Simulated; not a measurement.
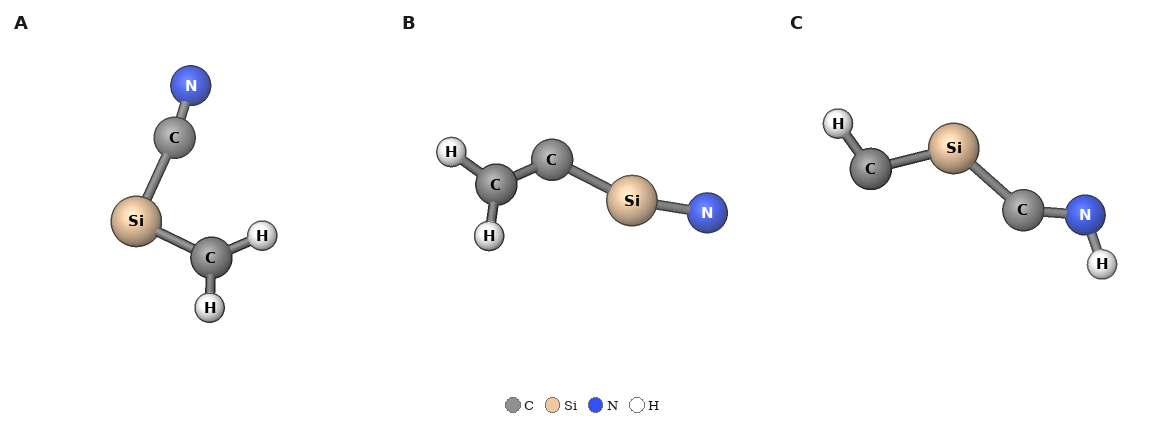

3 stationary structures of one formula. State: charge −1, singlet. Geometries: PBE0-D4/def2-TZVPD. Electronic energies: B3LYP-D4/def2-TZVPPD, without zero-point energy. No frequency run is at hand to confirm each as a minimum.

**Which is lowest in energy, and by how much?**

A is lowest (Cs); B lies 295.9 kJ/mol above it (Cs), C lies 379.3 kJ/mol above it (Cs).

Timing: 3 timed runs behind this (B3LYP-D4/def2-TZVPPD; inputs of 6 atoms) needed 2 to 2.4 s of wall time each, on 2 threads of Intel Xeon 6975P-C. The hosts were shared, and the program was a development build.
